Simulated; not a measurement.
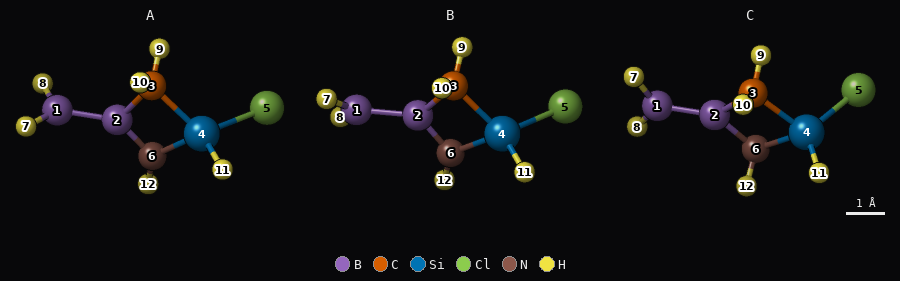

3 geometries from one relaxation of CH6B2ClNSi, in shuffled order. The picture is a ball-and-stick view, seen from a free direction.

The run was meant to prepare an end point of a later path (torsion) calculation, from a guessed geometry; whether the relaxed structure still is that end point isn't judged here.

These are results of an electronic-structure code, RKS r2SCAN-D4/6-31G, not measurements. Set-up: no spin polarisation; force threshold 0.015 eV/Å; at most 40 steps.

Q: Put them in the order of the run, from the start to the converged end.

A: C, B, A. They are steps 0, 6, 16, at +2.591 eV, +0.167 eV relative to the last. The energy falls by 2.591 eV in 14 accepted moves (16 points after the start). The largest force component goes from 5.4 to 0.013 eV/Å. The line search rejected the trial steps at points 11, 13 of the run, counted from 0. H7 moves most after the best rigid fit: 1.37 Å. By element the largest moves are H 1.37 Å, Cl 0.54 Å, N 0.28 Å, C 0.21 Å, B 0.19 Å, Si 0.19 Å. Near-neighbour distances that change, for instance: Si4–Cl5 2.077 → 2.195 Å, B2–N6 1.554 → 1.437 Å, B1–H8 1.132 → 1.202 Å, Si4–H11 1.440 → 1.503 Å. Among the angles between lasting bonds that change: Si4–N6–H12 106.7° → 135.5°, B2–N6–H12 108.5° → 130.2°, Cl5–Si4–H11 123.9° → 103.9°. Among other motions, torsion angles change about B1–B2 by about 90°.

Limits of the set-up: the basis has no polarisation functions, which atoms past neon need.

Timing: the r2SCAN-D4/6-31G relaxation behind this (12 atoms in its input) took 4.9 min of wall time on one thread of Intel Xeon at 2.5 GHz (Skylake/Cascade Lake), with a peak memory of 0.24 GiB. Launch command: `dft run input.yaml --threads 1 --pin off --max-ram 2048MiB --backend cpu --events-out ev --progress --plain --runs-dir out`. The host was shared, and the program was a development build.
